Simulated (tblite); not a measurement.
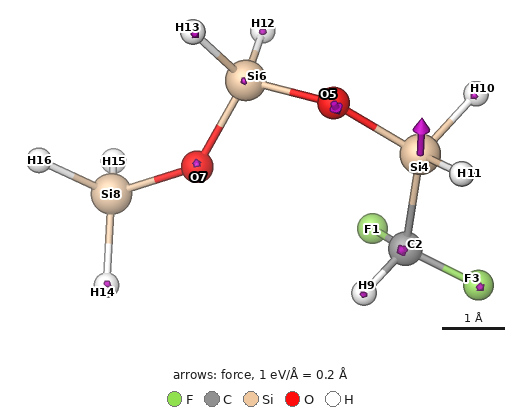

Starting geometry of CH8F2O2Si3 with the computed forces as purple arrows. A ball-and-stick model, seen at a tilt.

These are results of GFN2-xTB geometry optimisation, gas phase (tblite), not measurements. 

Is this structure relaxed? If not, where do the atoms go?

Answer. It isn't relaxed: the largest force vector, on Si4, is 3.58 eV/Å. The final displacements have little in common with the starting forces (cosine between the two patterns 0.15). The energy falls by 12.2 kcal/mol in 194 geometry steps. The largest move after the best rigid fit is that of H15, 1.58 Å. Largest moves by element: H 1.58 Å, O 0.73 Å, F 0.70 Å, Si 0.55 Å, C 0.48 Å. Some distances before and after: C2–Si4 1.845 → 1.937 Å, Si4–O5 1.676 → 1.605 Å, Si6–O7 1.657 → 1.607 Å, Si6–H13 1.491 → 1.454 Å. Bond angles that change, for instance: Si6–O7–Si8 137.8° → 164.7°, Si4–O5–Si6 136.2° → 159.7°, H10–Si4–H11 105.0° → 116.9°. Among other motions, groups turn about O5–Si6 by about 35°, Si4–O5 by about 25°.

Run time: the GFN2-xTB geometry optimisation behind this (16 atoms in its input) took 1.5 s on one thread of Arm Neoverse V2, with a peak memory of 0.18 GiB. The host was shared with other jobs, which can slow a run.
